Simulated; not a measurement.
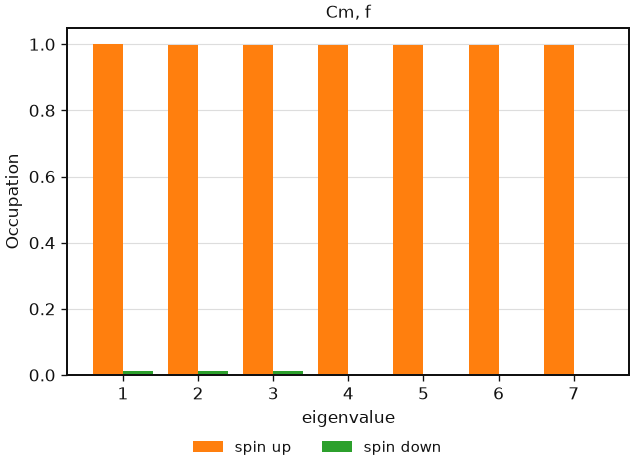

Describe the figure.

Eigenvalues of the local occupation matrix of the f shell (Löwdin-orthogonalised atomic projectors). System: CmAs, space group Fm-3m (No. 225), 4 atoms in the cell, a structure borrowed from another compound. Computed with an electronic-structure code: DFT with PBE, PAW plane waves, Ueff = 6.56 eV on Cm f, spin-polarised, 6×6×6 k mesh, Fermi-Dirac smearing of 0.039 eV.

Counting eigenvalues over 0.6 as filled, Cm has 7 filled f states (f⁷), 7 up and 0 down; the eigenvalues sum to 7.0.

The run may have settled in a state above the lowest, so this need not be the ground state. The structure was built from a prototype or by substitution, so it need not be a known phase. Spin-orbit coupling is left out, which matters for Cm.

Cost: the run behind this (4 atoms in its input) took 53 s of wall time on one thread (processor not recorded). The program was a development build.
